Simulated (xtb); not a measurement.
# GFN2-xTB (ALPB ch2cl2, surface grid extreme) run of CH4OSe (SMILES C[SeH]=O)

We compute a geometry optimisation of CH4OSe. 

Program for the calculation: xtb 6.7.1.

3 further runs of the same task are left out: 3 set aside as unsound or not needed.

## 1. The system as given

The species is CH4OSe (7 atoms), meant as a singlet with charge 0. SMILES: `C[SeH]=O`. Geometry: optimised at GFN2-xTB. The run starts from this shape.

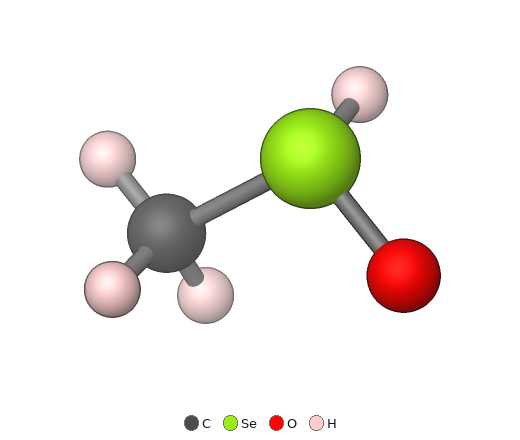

The structure, seen from a chosen angle (carbon dark grey, selenium green, oxygen red, hydrogen pink).

## 2. A geometry optimisation at GFN2-xTB (ALPB ch2cl2, surface grid extreme)

Contents of xtb.inp:

```
$gbsa
   gbsagrid=extreme
$end
```

Contents of mol.coord:

```
$coord
     -1.054183718622      0.850471242388     -0.683135994052  c
      1.520700407009     -0.253752424015      1.766364803210  se
      0.663426150572     -3.046125129329      2.495950265406  o
     -0.433181919548      2.538336822381     -1.665755784335  h
     -1.381956714939     -0.708533913167     -1.983664410281  h
     -2.773551033113      1.229474713943      0.383538814254  h
      3.458709034119     -0.609909106723     -0.313278796940  h
$end
```

The run is started by

```bash
$ xtb mol.coord -o --input xtb.inp --gfn 2 --alpb ch2cl2 > run.log 2> xtb.err
```

The log of the run:

```text
* xtb version 6.7.1
   ID    Z sym.   atoms
    1    6 c      1
    2   34 se     2
    3    8 o      3
    4    1 h      4-7

           -------------------------------------------------
          |                Calculation Setup                |
           -------------------------------------------------

          program call               : xtb mol.coord -o --input xtb.inp --gfn 2 --alpb ch2cl2
          coordinate file            : mol.coord
          omp threads                :                     1

           -------------------------------------------------
          |                 G F N 2 - x T B                 |
           -------------------------------------------------

      * Hamiltonian:
        H0-scaling (s, p, d)           1.850000    2.230000    2.230000
        zeta-weighting                 0.500000
      * Dispersion:
        s8                             2.700000
        a1                             0.520000
        a2                             5.000000
        s9                             5.000000
      * Repulsion:
        kExp                           1.500000    1.000000
        rExp                           1.000000
      * Coulomb:
        alpha                          2.000000
        third order                    shell-resolved
        anisotropic                    true
        a3                             3.000000
        a5                             4.000000
        cn-shift                       1.200000
        cn-exp                         4.000000
        max-rad                        5.000000

      * Solvation model:               ALPB
        Solvent                        ch2cl2
        Parameter file                 internal GFN2-xTB/ALPB
        Dielectric constant                8.9300E+00
        Reference state                gsolv [1 M gas/solution]
        Free energy shift                  4.1487E-03 Eh       2.6033E+00 kcal/mol
        Temperature                        2.9815E+02 K
        Density                            1.3300E+00 kg/L
        Solvent mass                       8.4930E+01 g/mol
        Interaction kernel             P16
        Born radius scaling (c1)           1.5691E+00
        Born radii integrator          GBOBC
        Born offset                        0.0000E+00 a0       0.0000E+00 AA
        H-bond correction              false
        Ion screening                  false
        Surface tension                    1.0000E-05 Eh       1.5569E+01 dyn/cm
        Grid points                              5810 per atom

          ...................................................
          :                      SETUP                      :
          :.................................................:
          :  # basis functions                  22          :
          :  # atomic orbitals                  21          :
          :  # shells                           11          :
          :  # electrons                        20          :
          :  max. iterations                   250          :
          :  Hamiltonian                  GFN2-xTB          :
          :  restarted?                      false          :
          :  GBSA solvation                   true          :
          :  PC potential                    false          :
          :  electronic temp.          300.0000000     K    :
          :  accuracy                    1.0000000          :
          :  -> integral cutoff          0.2500000E+02      :
          :  -> integral neglect         0.1000000E-07      :
          :  -> SCF convergence          0.1000000E-05 Eh   :
          :  -> wf. convergence          0.1000000E-03 e    :
          :  Broyden damping             0.4000000          :
          :  net charge                          0          :
          :  unpaired electrons                  0          :
          ...................................................

 iter      E             dE          RMSdq      gap      omega  full diag
   1    -11.4141182 -0.114141E+02  0.607E+00    5.45       0.0  T
   2    -11.4468805 -0.327623E-01  0.474E+00    4.91       1.0  T
   3    -11.4503436 -0.346307E-02  0.260E+00    4.80       1.0  T
[... 8 lines of this table left out ...]
  12    -11.4512084 -0.255145E-09  0.825E-05    4.70     458.0  T

   *** convergence criteria satisfied after 12 iterations ***

         #    Occupation            Energy/Eh            Energy/eV
      -------------------------------------------------------------
         1        2.0000           -0.7754271             -21.1004
       ...           ...                  ...                  ...
         4        2.0000           -0.5329525             -14.5024
         5        2.0000           -0.5189418             -14.1211
         6        2.0000           -0.5115947             -13.9212
[... 8 lines of this table left out ...]
        15                          0.0799208               2.1748
       ...                                ...                  ...
        21                          0.8773894              23.8750
      -------------------------------------------------------------
                  HL-Gap            0.1726995 Eh            4.6994 eV
             Fermi-level           -0.3265288 Eh           -8.8853 eV

[... 12 lines left out ...]
         :: total energy             -11.381241032139 Eh    ::
[... 45 lines left out ...]
          :   energy convergence         0.5000000E-05 Eh   :
          :   grad. convergence          0.1000000E-02 Eh/α :
[... 26 lines left out ...]
 * total energy  :   -11.3812410 Eh     change       -0.3710809E-11 Eh
[... 18 lines left out ...]
 * total energy  :   -11.3812980 Eh     change       -0.5698583E-04 Eh
[... 16 lines left out ...]
 * total energy  :   -11.3813058 Eh     change       -0.7746291E-05 Eh
[... 18 lines left out ...]
 * total energy  :   -11.3813253 Eh     change       -0.1951199E-04 Eh
[... 17 lines left out ...]
 * total energy  :   -11.3813255 Eh     change       -0.2469306E-06 Eh
[... 4 lines left out ...]
   *** GEOMETRY OPTIMIZATION CONVERGED AFTER 5 ITERATIONS ***
[... 2 lines left out ...]
 total energy gain   :        -0.0000845 Eh       -0.0530 kcal/mol
[... 15 lines left out ...]
 final structure:
[... 31 lines left out ...]
          |                Final Singlepoint                |
[... 18 lines left out ...]
          :  -> SCF convergence          0.1000000E-05 Eh   :
          :  -> wf. convergence          0.1000000E-03 e    :
[... 10 lines left out ...]
   *** convergence criteria satisfied after 3 iterations ***
[... 16 lines left out ...]
 SCC (total)                   0 d,  0 h,  0 min,  0.003 sec
 SCC setup                      ...        0 min,  0.001 sec ( 31.877%)
 Dispersion                     ...        0 min,  0.000 sec (  0.563%)
 classical contributions        ...        0 min,  0.000 sec (  0.221%)
 integral evaluation            ...        0 min,  0.000 sec ( 15.955%)
 iterations                     ...        0 min,  0.000 sec ( 15.400%)
 molecular gradient             ...        0 min,  0.001 sec ( 32.251%)
 printout                       ...        0 min,  0.000 sec (  3.485%)

         :::::::::::::::::::::::::::::::::::::::::::::::::::::
         ::                     SUMMARY                     ::
         :::::::::::::::::::::::::::::::::::::::::::::::::::::
         :: total energy             -11.381325523199 Eh    ::
         :: total w/o Gsasa/hb       -11.377052828344 Eh    ::
         :: gradient norm              0.000571086613 Eh/a0 ::
         :: HOMO-LUMO gap              4.689153743065 eV    ::
         ::.................................................::
         :: SCC energy               -11.450289857531 Eh    ::
         :: -> isotropic ES            0.042621216553 Eh    ::
         :: -> anisotropic ES          0.003607835157 Eh    ::
         :: -> anisotropic XC          0.002619733526 Eh    ::
         :: -> dispersion             -0.002913429208 Eh    ::
         :: -> Gsolv                  -0.009407805016 Eh    ::
         ::    -> Gelec               -0.005135110161 Eh    ::
         ::    -> Gsasa               -0.008421392216 Eh    ::
         ::    -> Ghb                  0.000000000000 Eh    ::
         ::    -> Gshift               0.004148697361 Eh    ::
         :: repulsion energy           0.068964334332 Eh    ::
         :: add. restraining           0.000000000000 Eh    ::
         :: total charge               0.000000000000 e     ::
         :::::::::::::::::::::::::::::::::::::::::::::::::::::

           -------------------------------------------------
          |                Property Printout                |
           -------------------------------------------------

    * Orbital Energies and Occupations

         #    Occupation            Energy/Eh            Energy/eV
      -------------------------------------------------------------
         1        2.0000           -0.7752225             -21.0949
         2        2.0000           -0.6398384             -17.4109
         3        2.0000           -0.6161600             -16.7666
[... 17 lines of this table left out ...]
        21                          0.8744584              23.7952
      -------------------------------------------------------------
                  HL-Gap            0.1723232 Eh            4.6892 eV
             Fermi-level           -0.3264580 Eh           -8.8834 eV

     #   Z          covCN         q      C6AA      α(0)
     1   6 c        3.739    -0.101    22.508     6.769
     2  34 se       2.736     0.152   230.724    26.467
     3   8 o        0.855    -0.426    22.199     6.317
     4   1 h        0.925     0.094     1.839     2.121
     5   1 h        0.925     0.101     1.779     2.086
     6   1 h        0.925     0.090     1.881     2.144
     7   1 h        0.915     0.090     1.880     2.145

 Mol. C6AA /au·bohr⁶  :        895.085303
 Mol. C8AA /au·bohr⁸  :      37170.040895
 Mol. α(0) /au        :         48.049634

Wiberg/Mayer (AO) data.
largest (>0.10) Wiberg bond orders for each atom

 ---------------------------------------------------------------------------
     #   Z sym  total        # sym  WBO       # sym  WBO       # sym  WBO
 ---------------------------------------------------------------------------
     1   6 c    3.983 --     2 se   1.030     4 h    0.962     6 h    0.950
                             5 h    0.947
     2  34 se   3.959 --     3 o    1.925     1 c    1.030     7 h    0.910
     3   8 o    2.085 --     2 se   1.925
     4   1 h    0.991 --     1 c    0.962
     5   1 h    0.990 --     1 c    0.947
     6   1 h    0.992 --     1 c    0.950
     7   1 h    0.992 --     2 se   0.910
 ---------------------------------------------------------------------------

Topologies differ in total number of bonds
Writing topology from bond orders to xtbtopo.mol

molecular dipole:
                 x           y           z       tot (Debye)
 q only:       -0.066       1.401      -1.081
   full:       -0.075       1.522      -1.178       4.896
molecular quadrupole (traceless):
                xx          xy          yy          xz          yz          zz
 q only:        4.411       0.607      -3.435      -0.347       4.585      -0.977
  q+dip:        4.949       0.546      -4.060      -0.985       5.709      -0.889
   full:        5.474      -0.049      -4.686      -0.955       5.764      -0.788

           -------------------------------------------------
          |                Geometry Summary                 |
           -------------------------------------------------

      molecular mass/u    :      111.0012924
   center of mass at/Å    :        0.5575360      -0.2645059       0.7969670
  moments of inertia/u·Å² :        0.3177871E+02   0.7039214E+02   0.9481452E+02
rotational constants/cm⁻¹ :        0.5304694E+00   0.2394817E+00   0.1777959E+00

 * 4 selected distances

     #   Z          #   Z                                           value/Å
     2  34 se       3   8 o                                       1.6037257 (max)
     1   6 c        4   1 h                                       1.0852062 (min)
     1   6 c        5   1 h                                       1.0889301
     1   6 c        6   1 h                                       1.0900330

 * 2 distinct bonds (by element types)

   Z      Z             #   av. dist./Å        max./Å        min./Å
   1 H    6 C           3     1.0880564     1.0900330     1.0852062
   8 O   34 Se          1     1.6037257     1.6037257     1.6037257

optimized geometry written to: xtbopt.coord

           -------------------------------------------------
          | TOTAL ENERGY              -11.381325523199 Eh   |
          | GRADIENT NORM               0.000571086613 Eh/α |
          | HOMO-LUMO GAP               4.689153743065 eV   |
           -------------------------------------------------

------------------------------------------------------------------------
------------------------------------------------------------------------
 total:
 * wall-time:     0 d,  0 h,  0 min,  0.036 sec
 *  cpu-time:     0 d,  0 h,  0 min,  0.036 sec
 * ratio c/w:     0.993 speedup
 SCF:
 * wall-time:     0 d,  0 h,  0 min,  0.004 sec
 *  cpu-time:     0 d,  0 h,  0 min,  0.004 sec
 * ratio c/w:     0.999 speedup
 ANC optimizer:
 * wall-time:     0 d,  0 h,  0 min,  0.020 sec
 *  cpu-time:     0 d,  0 h,  0 min,  0.020 sec
 * ratio c/w:     0.994 speedup
```

Standard error:

```text
normal termination of xtb
```

It took 0.079 s on 1 thread of Intel Xeon at 2.70GHz, shared host.

Steps, from the record of the run:

| step | energy from the first frame kept (eV) |
| --- | --- |
| 0 | 0.0000 |
| 1 | -0.0016 |
| 2 | -0.0018 |
| 3 | -0.0023 |
| 4 | -0.0023 |

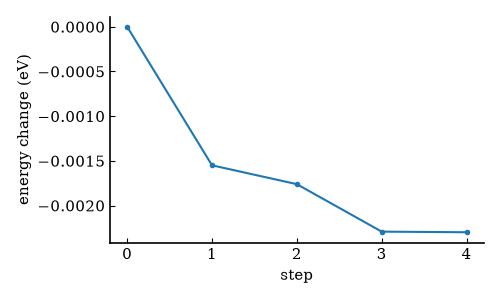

Energy along the run.

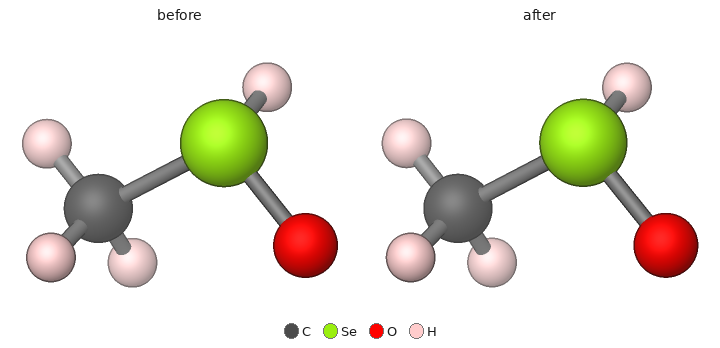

Before and after, at one scale.

After the run. Bond lengths: C1–Se2 1.968 Å, Se2–O3 1.604 Å, C1–H4 1.085 Å, C1–H5 1.089 Å, C1–H6 1.090 Å, Se2–H7 1.512 Å. Angles: C1–Se2–O3 104.0°, C1–Se2–H7 91.8°, O3–Se2–H7 104.3°, Se2–C1–H4 110.1°, Se2–C1–H5 107.6°, Se2–C1–H6 106.9°, H4–C1–H5 111.8°, H4–C1–H6 110.6°, H5–C1–H6 109.7°.

## 3. What came out

At GFN2-xTB (ALPB ch2cl2, surface grid extreme):

| quantity | value |
| --- | --- |
| total energy at the end | -11.38133 Eh |
| dipole moment | 4.90 D |
| HOMO energy | -11.23 eV |
| LUMO energy | -6.54 eV |
| HOMO–LUMO gap | 4.69 eV |
| dispersion energy | -7.65 kJ/mol |
| solvent term in the energy | -24.7 kJ/mol |
| mean polarisability (D4 model) | 48.0 bohr³ |

In words: At the final geometry: Bond lengths: C1–Se2 1.968 Å, Se2–O3 1.604 Å, C1–H4 1.085 Å, C1–H5 1.089 Å, C1–H6 1.090 Å, Se2–H7 1.512 Å. Angles: C1–Se2–O3 104.0°, C1–Se2–H7 91.8°, O3–Se2–H7 104.3°, Se2–C1–H4 110.1°, Se2–C1–H5 107.6°, Se2–C1–H6 106.9°, H4–C1–H5 111.8°, H4–C1–H6 110.6°, H5–C1–H6 109.7°. The optimisation took 5 steps and changed the energy by -0.002 eV. Mulliken charges run from -0.43 on O3 to +0.15 on Se2.
